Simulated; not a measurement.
# Ligand exchange: W(CH3)(OH)O2 + C3H8O2 → W(OH)2O2 + C4H10O

Species: W(CH3)(OH)O2, singlet; C3H8O2 (1,3-propanediol) `OCCCO`, singlet; W(OH)2O2 (tungstic acid), singlet; C4H10O `CCCCO`, singlet. The partners trade CH3 for OH: W–CH3 and C–OH bonds give way to W–OH and C–CH3.

Shapes, held fixed at every level: PBE0-D4/def2-TZVP. Flexible molecules stand in one conformer, not always the lowest. Programs: an electronic-structure code. The zero-point and thermal change to 298 K, harmonic and unscaled (PBE0-D4/def2-TZVP), is +1.7 kJ/mol.

```json
{"level": "SPW92/def2-TZVPP", "kind": "LDA", "ΔH(298 K) (kJ/mol)": "-143.1", "less CCSD(T)/def2-TZVPP": "-2.1", "core time (sum over the molecules)": "21 s"}
{"level": "BHLYP-D4/def2-TZVPP", "kind": "global hybrid", "ΔH(298 K) (kJ/mol)": "-145.0", "less CCSD(T)/def2-TZVPP": "-4.0", "core time (sum over the molecules)": "43 s"}
{"level": "PBE0-D4/def2-TZVPP", "kind": "global hybrid", "ΔH(298 K) (kJ/mol)": "-142.7", "less CCSD(T)/def2-TZVPP": "-1.7", "core time (sum over the molecules)": "39 s"}
{"level": "wB97X-V/def2-TZVPP", "kind": "range-separated hybrid", "ΔH(298 K) (kJ/mol)": "-145.1", "less CCSD(T)/def2-TZVPP": "-4.1", "core time (sum over the molecules)": "1.9 min"}
{"level": "B2PLYP/def2-TZVPP", "kind": "double hybrid", "ΔH(298 K) (kJ/mol)": "-147.0", "less CCSD(T)/def2-TZVPP": "-6.0", "core time (sum over the molecules)": "83 s"}
{"level": "MP2/def2-TZVPP", "kind": "perturbation theory", "ΔH(298 K) (kJ/mol)": "-147.7", "less CCSD(T)/def2-TZVPP": "-6.7", "core time (sum over the molecules)": "–"}
{"level": "CCSD/def2-TZVPP", "kind": "coupled cluster or CI", "ΔH(298 K) (kJ/mol)": "-140.5", "less CCSD(T)/def2-TZVPP": "+0.5", "core time (sum over the molecules)": "–"}
{"level": "CCSD(T)/def2-TZVPP", "kind": "coupled cluster or CI", "ΔH(298 K) (kJ/mol)": "-141.0", "less CCSD(T)/def2-TZVPP": "0.0", "core time (sum over the molecules)": "1.6 h"}
```

The highest level, CCSD(T)/def2-TZVPP, gives ΔH(298 K) = -141.0 kJ/mol; the levels span -147.7 to -140.5. The column of differences is taken from that level and isn't an error. No measured value is set beside it here. T1 is large for W(CH3)(OH)O2 (0.023), W(OH)2O2 (0.023), so single-reference values are less sure there. For atoms past krypton def2 sets carry core potentials with scalar relativity. Outer-core shells of W are correlated in most correlated rows, in sets that cover them unevenly. Core time is wall time times threads, on shared x86 and Arm servers, and rough.

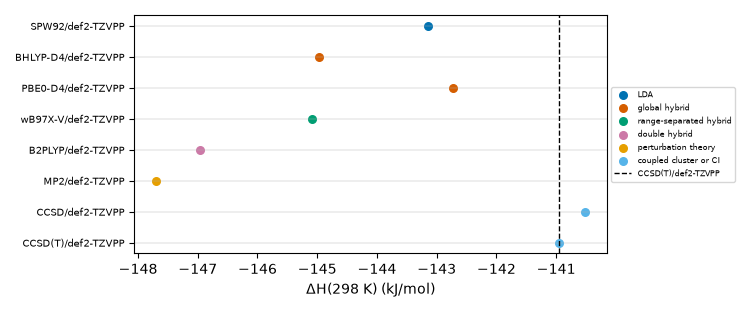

The values of the table, level by level.

Timing: 28 timed runs behind this (inputs of 7 to 15 atoms) needed 0.7 s to 16 min of wall time each (median 4.3 s), on 4 threads of various Arm Neoverse and Intel Xeon processors. Of these: PBE0-D4/def2-TZVPP single point (4 runs), 1.4 to 3.4 s each; BHLYP-D4/def2-TZVPP single point (4 runs), 1.6 to 3.5 s each; wB97X-V/def2-TZVPP single point (4 runs), 4 to 9 s each; PBE0-D4/def2-TZVP vibrational analysis (4 runs), 58 s to 3.7 min each; CCSD(T)/def2-TZVPP single point (4 runs), 77 s to 16 min each. Launch command: `dft run in.yaml --threads 4 --pin off --events-out ev --progress --plain --max-ram 10444MiB`. This isn't a like-for-like benchmark. The hosts were shared, and the program was a development build.
